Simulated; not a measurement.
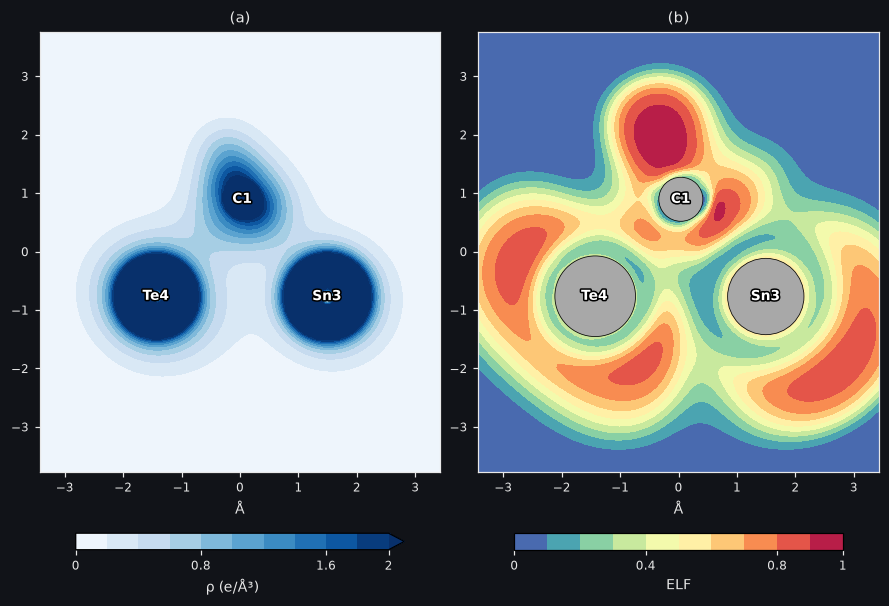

CHPSnTe. (a) electron density; (b) ELF on the plane of atoms C1, Sn3 and Te4. Grey discs cover the atomic cores in the ELF map.

Geometry: PBE0-D3(BJ)/def2-SVP; core potentials replace the inner electrons of Sn and Te.

These are results of isolated molecule in a Gaussian basis; Kohn-Sham density functional theory, functional PBE0, not measurements.

The calculation's input:

```
crystal:
  periodic: [false, false, false]
  atoms:
    - {symbol: C, position_ang: [-0.631921, -0.079438, -0.265280]}
    - {symbol: P, position_ang: [0.905153, -0.111963, -1.246969]}
    - {symbol: Sn, position_ang: [0.372127, 1.687927, 0.602004]}
    - {symbol: Te, position_ang: [0.800608, -1.169412, 1.024497]}
    - {symbol: H, position_ang: [-1.583567, -0.580114, -0.470503]}
basis:
  gaussian: {orbitals: def2-TZVPD}
output: {forces: true, orbitals: {seedname: orbitals}}
magnetization: {spin_polarized: false, initial_magnetization: 0}
hamiltonian: {xc: {name: PBE0}}
```

Launched as:

```sh
dft run input.yaml --threads 1 --pin off --max-ram 2610MiB --events-out events.jsonl --progress --plain --runs-dir runs
```

Describe what can be read from this map.

Atoms in the plane: C, Sn and Te.
C–Sn (2.21 Å): ρ is about 0.58 e/Å³ halfway; the ELF peaks at about 0.85 in the valence shell of C, 0.7 Å from its nucleus, and drops to about 0.15 between the two atoms.
C–Te (2.21 Å): ρ is about 0.65 e/Å³ halfway; the ELF peaks at about 0.75 in the valence shell of C, 0.8 Å from its nucleus, and drops to about 0.20 between the two atoms.
Sn–Te (2.92 Å): the density is about 0.28 e/Å³ at the midpoint; the ELF is about 0.35 at the midpoint and 0.15 at its lowest between the atoms.
The ELF also peaks beside Te4, away from the bonds: lone-pair regions.

Run time: the run behind this (5 atoms in its input) took 14 s (wall time) on one thread of Arm Neoverse V2. The host was shared with other jobs. The program was a development build.
